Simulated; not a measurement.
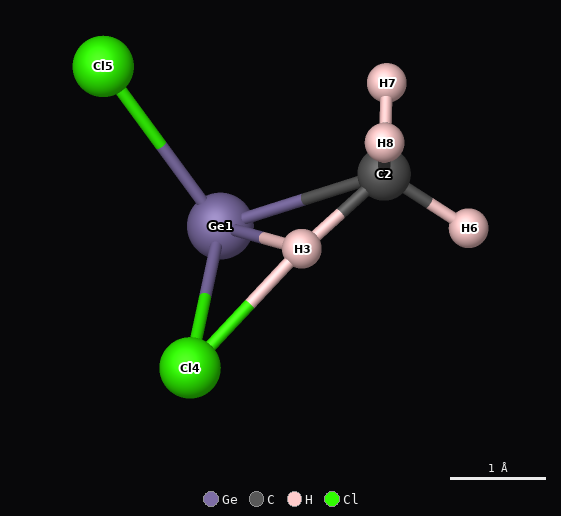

This is the input geometry for a relaxation of CH$_{4}$Cl$_{2}$Ge (started from a transition state, displaced along its imaginary mode). A ball-and-stick model, seen at a tilt.

The calculation used an electronic-structure code, RKS PBE0-D4/def2-TZVP.

Input file:
```yaml
crystal:
  periodic: [false, false, false]
  atoms:
    - {symbol: Ge, position_ang: [-0.518546, 0.286013, -1.445952]}
    - {symbol: C, position_ang: [0.761184, -0.196792, 0.360133]}
    - {symbol: H, position_ang: [-0.352027, -0.591869, 0.168600]}
    - {symbol: Cl, position_ang: [-1.895824, -1.276052, -0.239002]}
    - {symbol: Cl, position_ang: [-1.270411, 2.149119, -0.540928]}
    - {symbol: H, position_ang: [1.438774, -1.019626, 0.140179]}
    - {symbol: H, position_ang: [1.291457, 0.757520, 0.124279]}
    - {symbol: H, position_ang: [0.545393, -0.108314, 1.432692]}
basis:
  gaussian: {orbitals: def2-TZVP}
hamiltonian: {xc: pbe0, dispersion: d4}
relax: {f_tol: 0.005, max_steps: 200}
```

Run as
```bash
dft run in.yaml --threads 4 --pin off --events-out ev --progress --plain --max-ram 9574MiB
```

Where does the relaxation end?

Over 33 accepted moves (40 points after the start) the energy falls by 1.370 eV. The largest force component goes from 1.2 to 0.00097 eV/Å. The line search rejected the trial steps at points 10, 14, 25, 26, 29, 31, 34 of the run, counted from 0. The forces were under the threshold at step 23 (counted from 0), but the run went on from there. The atom that moves furthest after the best rigid fit is H8 (1.22 Å). Largest moves by element: H 1.22 Å, Cl 1.05 Å, Ge 0.67 Å, C 0.51 Å. Some distances before and after: H3–Cl4 1.737 → 3.281 Å, Ge1–H3 1.845 → 3.213 Å, Ge1–C2 2.266 → 3.389 Å, Ge1–Cl4 2.407 → 2.185 Å. Bonds break, among them: Ge1–C2 (2.27 → 3.39 Å), Ge1–H3 (1.85 → 3.21 Å). Among the angles between lasting bonds that change: H3–C2–H7 133.6° → 109.9°, H3–C2–H8 90.0° → 109.0°, H7–C2–H8 103.3° → 109.0°.

The structure at the end:

```xyz
8

Ge   -1.0294    0.1921   -1.8723
C     1.0180   -0.3109    0.7805
H     0.1091   -0.8950    0.9282
Cl   -2.6471   -0.8645   -0.8512
Cl   -1.4334    2.2324   -1.2015
H     1.5216   -0.6258   -0.1350
H     0.7730    0.7503    0.7276
H     1.6881   -0.4785    1.6236
```

The end point in the same view:

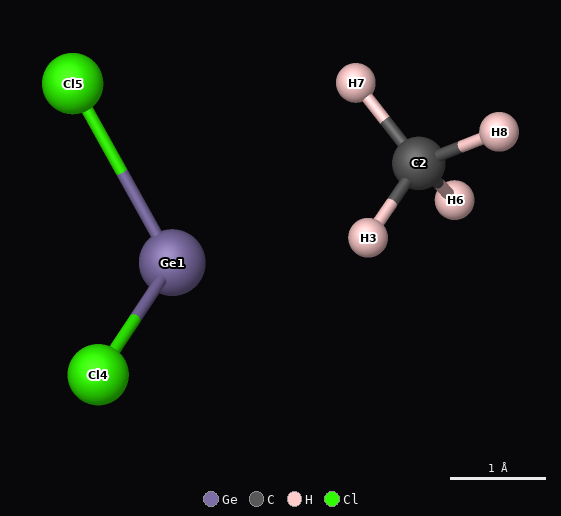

A run of the PBE0-D4/def2-TZVP calculation behind this (8 atoms in its input) took 2 min (wall time) on 4 threads of Arm Neoverse V1. The host was shared, so the time is rough. The program was a development build.
